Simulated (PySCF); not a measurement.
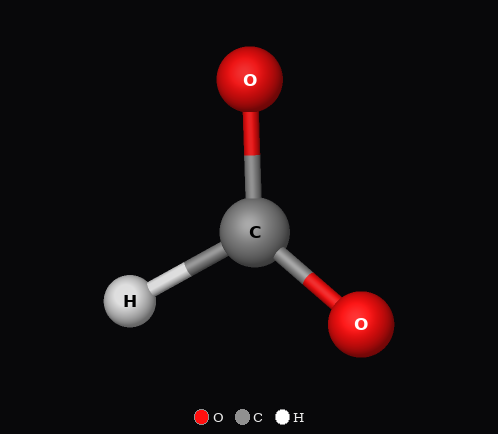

The species has charge −1 and is a spin singlet. Geometry: a frame of a GFN2-xTB molecular-dynamics simulation, not a minimum. Properties computed with PBE0/def2-SVPD, gas phase (PySCF 2.14.0).

What does the calculation give?

The species is CHO2(-) (`O=C[O-]`).
- HOMO energy (Kohn–Sham orbital): −1.17 eV
- mean static polarisability: 31.3 bohr³

Time and hardware: the TDDFT PBE0/def2-SVPD run behind this (4 atoms in its input) took 2.4 s of wall time on one thread of Arm Neoverse N1, with a peak memory of 0.32 GiB. The host was shared with other jobs, which can slow a run.
